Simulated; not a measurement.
# Interface layers in Ag/MgO/Ti, part 2 of 7

What does a monolayer at the interface do to tunnelling in Ag/MgO/Ti? The lower electrode is Ag fcc(111), the upper one Ti hcp(0001); the barrier is MgO rock salt(111) (O and Mg faces). In the first transport cell, after relaxation, the nearest pair of electrode and barrier is Ag–O at 2.09 Å, along the normal, at the lower face and Ti–Mg at 3.23 Å, at a slant, at the upper one. Added layers are forced onto the same net, whatever their own spacing. All share a net of side 2.97 Å, which strains the lower electrode by +1.2 %, the upper one by +1.4 % and the barrier by -1.2 %, against typed lattice constants near PBE's. The first steps treat the bulk electrodes alone.

PBE DFT, plane waves, PAW files (the session's first sound run).

So far: Set-up; Layer spacing of the electrode, 3 atoms, electrode Ag fcc(111); Layer spacing of the electrode, 2 atoms, electrode Ti hcp(0001).

## (4) Relaxing the interfaces, 14 atoms, spin none, start network

System of this step: Ag/MgO/Ti. The cell holds 14 atoms: 4 Ag, 3 O, 3 Mg and 4 Ti. Its edges and angles: a = 2.970 Å, b = 2.970 Å, c = 40.915 Å, α = 90.0°, β = 90.0°, γ = 120.0°. Vacuum lies along c.

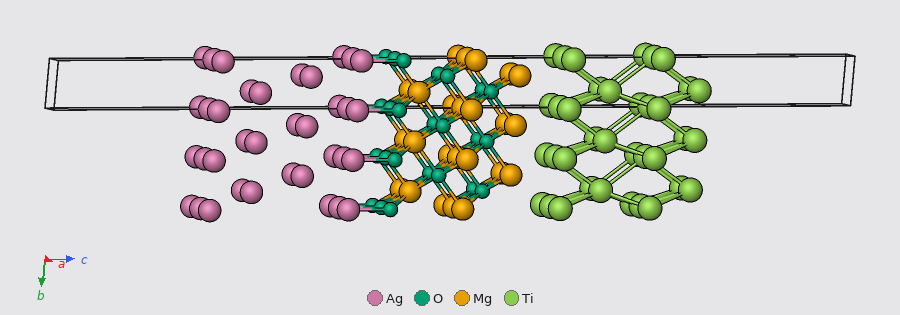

The cell of this step (silver pink, oxygen teal, magnesium orange, titanium green). Bonds to atoms that aren't drawn are left out. 2×3×1 cells are drawn. Some periodic images of atoms are drawn too.

The starting distances are typed guesses, too rough for a quantity that is exponential in distance. A short slab in vacuum serves: only the barrier and the layers next to it are taken over, and later cells can add or drop layers in the barrier's middle. The dipole correction removes the field that unlike faces would set up across the vacuum.

input.yaml

```yaml
crystal:
  lattice:
    - [2.97, 0.0, 0.0]
    - [-1.485, 2.5720954492, 0.0]
    - [0.0, 0.0, 40.9145452512]
  atoms:
    - { symbol: Ag, position: [0.0, 0.0, 0.1955294859] }
    - { symbol: Ag, position: [0.33333333, 0.66666667, 0.2535946494] }
    - { symbol: Ag, position: [0.66666667, 0.33333333, 0.3116598128] }
    - { symbol: Ag, position: [0.0, 0.0, 0.3697249763] }
    - { symbol: O, position: [0.0, 0.0, 0.4225179375] }
    - { symbol: Mg, position: [0.33333333, 0.66666667, 0.4527499648] }
    - { symbol: O, position: [0.66666667, 0.33333333, 0.4829819922] }
    - { symbol: Mg, position: [0.0, 0.0, 0.5132140196] }
    - { symbol: O, position: [0.33333333, 0.66666667, 0.5434460469] }
    - { symbol: Mg, position: [0.66666667, 0.33333333, 0.5736780743] }
    - { symbol: Ti, position: [0.0, 0.0, 0.6356223779] }
    - { symbol: Ti, position: [0.33333333, 0.66666667, 0.6919050899] }
    - { symbol: Ti, position: [0.0, 0.0, 0.748187802] }
    - { symbol: Ti, position: [0.33333333, 0.66666667, 0.8044705141] }
kpoints:
  mp_grid: { grid: [12, 12, 1] }
scf:
  occupations: { method: fermi_dirac, width: 0.1 }
  max_iter: 150
hamiltonian:
  xc: pbe
efield:
  axis: 3
  dipole_correction: true
relax:
  f_tol: 0.04
  max_steps: 60
output:
  forces: true
```

Command:

```bash
$ dft run input.yaml --threads 4 --pin off --max-ram 12288MiB --backend cpu --events-out ev --progress --plain --runs-dir out
```

Numbers of over 12 decimals in the logs are rounded to 6 here.

Log:

```text
[...]
Crystal: 14 atoms, lattice volume = 312.551 Å³
Basis set: ecut = 420 eV, 5969 PW (Γ), exchange–correlation on 40×40×576 points (8 copies of the dense FFT grid, shifted against one another)
Bands: 104, of which v1, the nominal top of the filled ones, is band 86 counted from 1 (85 counted from 0)
Symmetry: 6 space group operations
[...]
k-points: 19 of 144 (time reversal used)
[...]
SCF iter   1: F=—  HF=-47838.455757 eV  |F-HF|=—  |Δ(HF+E_count)|=         —  Δρ=9.64e-3  dr2=6.84e0  ethr=1.77e-3  p=-0.001 e·Å  D=-7.10e-4 V/Å  ΔV_dip=0.03 eV  dr2_dipole=6.47e0  V_vac-E_F(+/−)=4.16/4.11 eV  ⟨swp⟩=6.6  Hψ=7337  notcnv=0  defer=4
efield: sawtooth ramp at fractional position 0.9500 (placed from the atoms, in the widest stretch of the axis that holds none; the zero of the levels goes with the place), width 0.1000; the density the first Hamiltonian is built on has a dipole p = -0.001 e·Å; the dipole correction subtracts the counter field D = -7.10e-4 V/Å, which shifts the + side's vacuum level by +0.03 eV against the − side's; the planar-averaged density in the ramp window peaks in size at 1.8e-4 e/Å³
[...]
SCF iter   2: F=—  HF=-47838.404371 eV  |F-HF|=—  |Δ(HF+E_count)|=   5.14e-2  Δρ=5.14e-3  dr2=4.62e-1  ethr=1.77e-3  p=-0.000 e·Å  D=-2.16e-4 V/Å  ΔV_dip=0.01 eV  dr2_dipole=8.86e-2  V_vac-E_F(+/−)=4.34/4.33 eV  ⟨swp⟩=2.0  Hψ=2466  notcnv=0  defer=13
[...]
SCF iter   6: F=-47838.393782 eV  HF=-47838.393788 eV  |F-HF|=5.77e-6  |Δ(HF+E_count)|=   5.55e-6  Δρ=5.87e-5  dr2=1.56e-5  ethr=2.33e-8  p=-0.001 e·Å  D=-6.76e-4 V/Å  ΔV_dip=0.03 eV  dr2_dipole=2.25e-6  V_vac-E_F(+/−)=4.38/4.35 eV  ⟨swp⟩=3.6  Hψ=8036  notcnv=0
WARN: efield: at this solve's end the planar-averaged density reaches 1.91e-5 e/Å³ inside the ramp window [0.9256, 0.0744] (bound 1e-5 e/Å³); the window's nearer edge stands 4.95 Å from this solve's nearest atom along the axis. Its work functions, free energy, forces, stress, dipole, levels and responses can be off, and this figure does not tell by how much. A short vacuum, a low `basis.ecutwfc` or `basis.ecutrho_ratio` and negative occupations (`scf.occupations.method`) can put density there. See the manual's quickstart, § The vacuum guard
SCF 1 converged in 6 iterations: F = -47838.393782 eV  dr2 = 1.56e-5
[...]
relax step   1: F+E_penalty+E_count = -47838.39378242 eV  Δ(F+E_penalty+E_count) = +0.000e0 eV  max|allowed force component| = 2.053e0 eV/Å  Δτ_max = 0.0000 Å  (6 SCF iters, dr2 threshold 4.00e-5 eV, accepted)
[...]
SCF iter   1: F=—  HF=-47838.926731 eV  |F-HF|=—  |Δ(HF+E_count)|=         —  Δρ=1.77e-2  dr2=1.03e1  ethr=3.10e-3  p=-0.001 e·Å  D=-6.77e-4 V/Å  ΔV_dip=0.03 eV  dr2_dipole=6.05e-1  V_vac-E_F(+/−)=4.45/4.42 eV  ⟨swp⟩=4.7  Hψ=5008  notcnv=0  defer=9
efield: sawtooth ramp at fractional position 0.9500 (handed on by an earlier solve), width 0.1000; the density the first Hamiltonian is built on has a dipole p = -0.001 e·Å; the dipole correction subtracts the counter field D = -6.77e-4 V/Å, which shifts the + side's vacuum level by +0.03 eV against the − side's; the planar-averaged density in the ramp window peaks in size at 1.6e-5 e/Å³
[...]
SCF iter   2: F=—  HF=-47838.842555 eV  |F-HF|=—  |Δ(HF+E_count)|=   8.42e-2  Δρ=2.83e-2  dr2=3.25e1  ethr=3.10e-3  p=0.008 e·Å  D=4.47e-3 V/Å  ΔV_dip=-0.18 eV  dr2_dipole=1.38e1  V_vac-E_F(+/−)=4.11/4.29 eV  ⟨swp⟩=2.0  Hψ=2869  notcnv=0  defer=26  recentre
[...]
SCF iter   8: F=-47838.620035 eV  HF=-47838.620037 eV  |F-HF|=2.39e-6  |Δ(HF+E_count)|=   8.91e-6  Δρ=3.17e-5  dr2=7.19e-6  ethr=5.81e-8  p=0.002 e·Å  D=9.92e-4 V/Å  ΔV_dip=-0.04 eV  dr2_dipole=2.04e-7  V_vac-E_F(+/−)=4.31/4.35 eV  ⟨swp⟩=2.9  Hψ=6418  notcnv=0
[...]
SCF 2 converged in 8 iterations: F = -47838.620035 eV  dr2 = 7.19e-6
relax step   2: F+E_penalty+E_count = -47838.62003453 eV  Δ(F+E_penalty+E_count) = -2.263e-1 eV  max|allowed force component| = 1.587e0 eV/Å  Δτ_max = 0.1919 Å  (8 SCF iters, dr2 threshold 1.00e-4 eV, accepted)
SCF iter   1: F=—  HF=-47839.172170 eV  |F-HF|=—  |Δ(HF+E_count)|=         —  Δρ=1.98e-2  dr2=1.95e1  ethr=3.10e-3  p=0.002 e·Å  D=9.92e-4 V/Å  ΔV_dip=-0.04 eV  dr2_dipole=6.68e0  V_vac-E_F(+/−)=4.31/4.35 eV  ⟨swp⟩=4.2  Hψ=4451  notcnv=0  defer=9
[...]
SCF iter   9: F=-47838.843114 eV  HF=-47838.843131 eV  |F-HF|=1.76e-5  |Δ(HF+E_count)|=   1.26e-5  Δρ=2.86e-5  dr2=1.54e-5  ethr=5.81e-8  p=0.003 e·Å  D=1.91e-3 V/Å  ΔV_dip=-0.08 eV  dr2_dipole=3.68e-6  V_vac-E_F(+/−)=4.28/4.36 eV  ⟨swp⟩=2.3  Hψ=6385  notcnv=0
[...]
SCF 3 converged in 9 iterations: F = -47838.843114 eV  dr2 = 1.54e-5
relax step   3: F+E_penalty+E_count = -47838.84311362 eV  Δ(F+E_penalty+E_count) = -2.231e-1 eV  max|allowed force component| = 9.124e-1 eV/Å  Δτ_max = 0.1911 Å  (9 SCF iters, dr2 threshold 1.00e-4 eV, accepted)
[...]
relax step   4: F+E_penalty+E_count = -47838.95910965 eV  Δ(F+E_penalty+E_count) = -1.160e-1 eV  max|allowed force component| = 5.107e-1 eV/Å  Δτ_max = 0.1008 Å  (6 SCF iters, dr2 threshold 1.00e-4 eV, accepted)
[...]
relax step   5: F+E_penalty+E_count = -47838.97041083 eV  Δ(F+E_penalty+E_count) = -1.130e-2 eV  max|allowed force component| = 1.361e-1 eV/Å  Δτ_max = 0.0353 Å  (6 SCF iters, dr2 threshold 8.17e-5 eV, accepted)
SCF iter   1: F=—  HF=-47838.972648 eV  |F-HF|=—  |Δ(HF+E_count)|=         —  Δρ=1.27e-3  dr2=1.09e-1  ethr=2.92e-4  p=0.001 e·Å  D=6.00e-4 V/Å  ΔV_dip=-0.02 eV  dr2_dipole=5.01e-2  V_vac-E_F(+/−)=4.33/4.35 eV  ⟨swp⟩=2.0  Hψ=2622  notcnv=0  defer=25
[...]
SCF iter   7: F=-47838.971423 eV  HF=-47838.971423 eV  |F-HF|=1.97e-8  |Δ(HF+E_count)|=   4.80e-7  Δρ=2.97e-6  dr2=2.97e-8  ethr=5.81e-11  p=0.001 e·Å  D=4.82e-4 V/Å  ΔV_dip=-0.02 eV  dr2_dipole=2.78e-10  V_vac-E_F(+/−)=4.34/4.36 eV  ⟨swp⟩=5.0  Hψ=7027  notcnv=0
[...]
SCF 6 converged in 7 iterations: F = -47838.971423 eV  dr2 = 2.97e-8
relax step   6: F+E_penalty+E_count = -47838.97142327 eV  Δ(F+E_penalty+E_count) = -1.012e-3 eV  max|allowed force component| = 3.135e-2 eV/Å  Δτ_max = 0.0065 Å  (7 SCF iters, accepted)
SCF converged after 7 iterations
Free energy (F): -47838.971423 eV
[...]
Internal energy: -47838.714595 eV  (E = F + TS)
E sigma→0 (E₀):  -47838.843009 eV
Entropy (-TS):   -0.256829 eV (-18.345 meV/atom)
Fermi energy:    6.827064 eV
Dipole field:    D = 0.000500 V/Å  (p = 0.000863 e·Å, saw-weighted, corrected)
Work function:   Φ+ = 4.3350 eV   Φ− = 4.3557 eV
Levels:          The Fermi level and band energies are counted from a zero that moves with the ramp; work functions are not
Vacuum region:   at the solve's end the planar-averaged density reaches 2.15e-5 e/Å³ inside the ramp window [0.9256, 0.0744] (bound 1e-5 e/Å³); by the running means of the window's planes the mean density over a ramp is at most 1.67e-5 e/Å³, which is held to the bound (the quickstart, § The vacuum guard, A window that rings)
[...]
--- Forces (eV/Å), atoms counted from 1 ---
  atom   1  Ag     0.00000000    -0.00000000    -0.00040889
  atom   2  Ag     0.00000000     0.00000000    -0.00061472
  atom   3  Ag     0.00000000    -0.00000000    -0.00029934
  atom   4  Ag    -0.00000000     0.00000000    -0.00388500
  atom   5  O      0.00000000     0.00000000     0.02871316
  atom   6  Mg     0.00000000    -0.00000000    -0.02541013
  atom   7  O      0.00000000     0.00000000     0.01295578
  atom   8  Mg     0.00000000    -0.00000000    -0.00371117
  atom   9  O     -0.00000000    -0.00000000    -0.03134840
  atom  10  Mg     0.00000000    -0.00000000     0.01866219
  atom  11  Ti     0.00000000     0.00000000     0.00270170
  atom  12  Ti     0.00000000    -0.00000000     0.00152212
  atom  13  Ti     0.00000000     0.00000000     0.00065878
  atom  14  Ti     0.00000000    -0.00000000     0.00052161
  max |Σ_I F_I| component: 5.77e-5 eV/Å
--- Relaxed structure (6 steps of the walk, 6 accepted, 0 SCFs on fresh bases) ---
  F+E_penalty+E_count = -47838.97142327 eV   max|allowed force component| = 3.135e-2 eV/Å
  atoms:
    - { symbol: Ag, position: [1.878534357052776e-17, -2.0958292240856668e-17, 0.201267] }
    - { symbol: Ag, position: [0.333333, 0.666667, 0.258419] }
    - { symbol: Ag, position: [0.666667, 0.333333, 0.315938] }
    - { symbol: Ag, position: [1.7357909629330272e-17, -2.095829224085819e-17, 0.372662] }
    - { symbol: O, position: [1.6463852265719722e-17, -2.0958292240858137e-17, 0.423702] }
    - { symbol: Mg, position: [0.333333, 0.666667, 0.446432] }
    - { symbol: O, position: [0.666667, 0.333333, 0.482679] }
    - { symbol: Mg, position: [1.3037413624971616e-17, -2.0958292240858316e-17, 0.507677] }
    - { symbol: O, position: [0.333333, 0.666667, 0.543639] }
    - { symbol: Mg, position: [0.666667, 0.333333, 0.569313] }
    - { symbol: Ti, position: [1.623119025060233e-17, -2.0958292240856652e-17, 0.636350] }
    - { symbol: Ti, position: [0.333333, 0.666667, 0.690423] }
    - { symbol: Ti, position: [1.6347069639493608e-17, -2.0958292240856498e-17, 0.749143] }
    - { symbol: Ti, position: [0.333333, 0.666667, 0.801639] }
```

Run time: 82 s. Hardware: 4 threads of Arm Neoverse V1, shared host; peak memory 1.2 GiB.

This run has no spin polarisation, although Ti can carry a moment.

Relaxation path:

| step | energy less that of the first step (eV) | largest force component (eV/Å) |
| --- | --- | --- |
| 1 | 0.0000 | 2.0533 |
| 2 | -0.2263 | 1.5873 |
| 3 | -0.4493 | 0.9124 |
| 4 | -0.5653 | 0.5107 |
| 5 | -0.5766 | 0.1361 |
| 6 | -0.5776 | 0.0314 |

The run keeps the 6 symmetry operations that it works with, so distortions that break them were not tested.

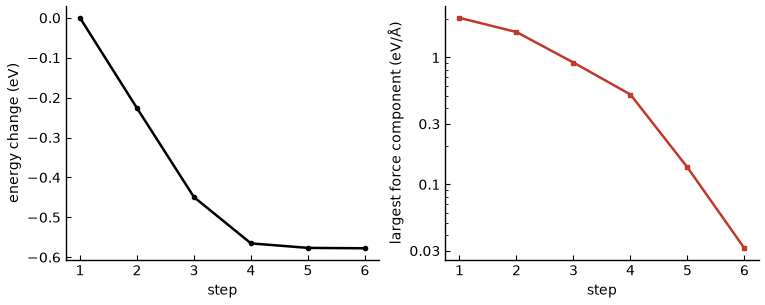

Energy and largest force along the relaxation.

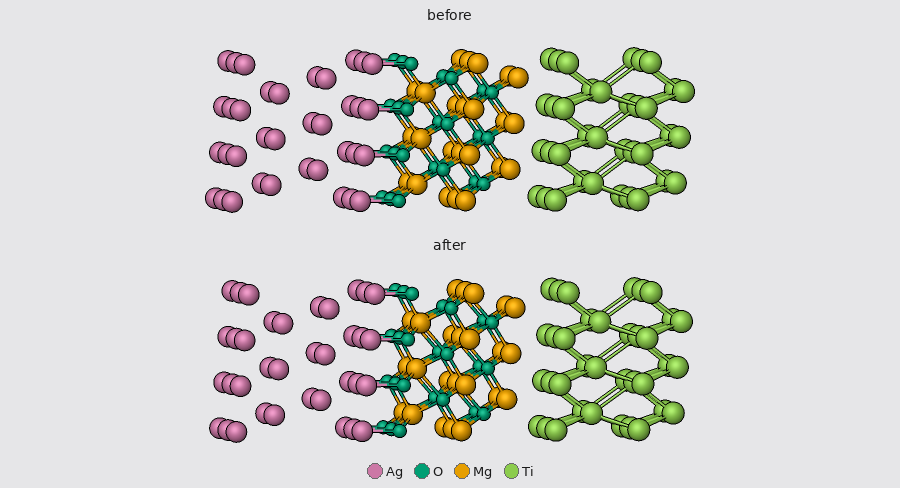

The structure before and after the relaxation, drawn at the same scale. Bonds to atoms that aren't drawn are left out.

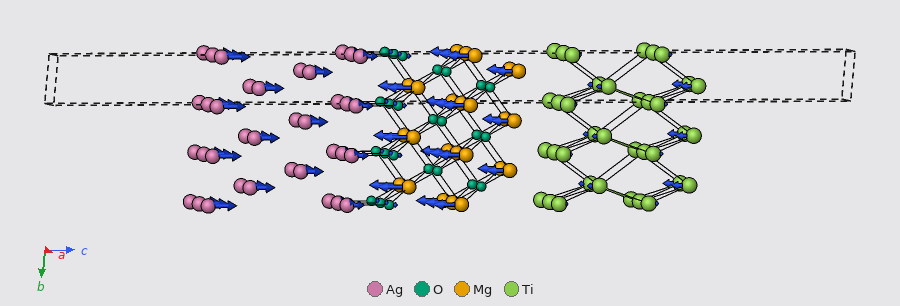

Displacements in the relaxation, exaggerated; the longest in the cell stands for 0.26 Å. Bonds to atoms that aren't drawn are left out. 2×3×1 cells are drawn. Some periodic images of atoms are drawn too.

The atoms that moved most (Å):

| atom | dx | dy | dz | length |
| --- | --- | --- | --- | --- |
| Mg6 | 0.000 | 0.000 | -0.258 | 0.258 |
| Ag1 | 0.000 | 0.000 | 0.235 | 0.235 |
| Mg8 | 0.000 | 0.000 | -0.227 | 0.227 |
| Ag2 | 0.000 | 0.000 | 0.197 | 0.197 |
| Mg10 | 0.000 | 0.000 | -0.179 | 0.179 |
| Ag3 | 0.000 | 0.000 | 0.175 | 0.175 |
| Ag4 | 0.000 | 0.000 | 0.120 | 0.120 |
| Ti14 | 0.000 | 0.000 | -0.116 | 0.116 |

Numbers from this step:

```yaml
free_energy: -47838.9714 eV
fermi_energy: 6.827 eV
```

The largest force component on a free atom ends at 0.031 eV/Å. At one or more of this run's solves the program warned of density in the dipole ramp over its bound, where dipole, forces and levels can be off.

[end of part 2 of 7]

[Logs are printed without paths, hosts, clocks, repeated set-up lines and the standing remarks that a program may print on its own settings, such as how far it seeks lower states.]

[Hosts, paths, dates, database ids (printed as entryN), source tags and the programs' standing remarks are cut or masked in the printed files.]
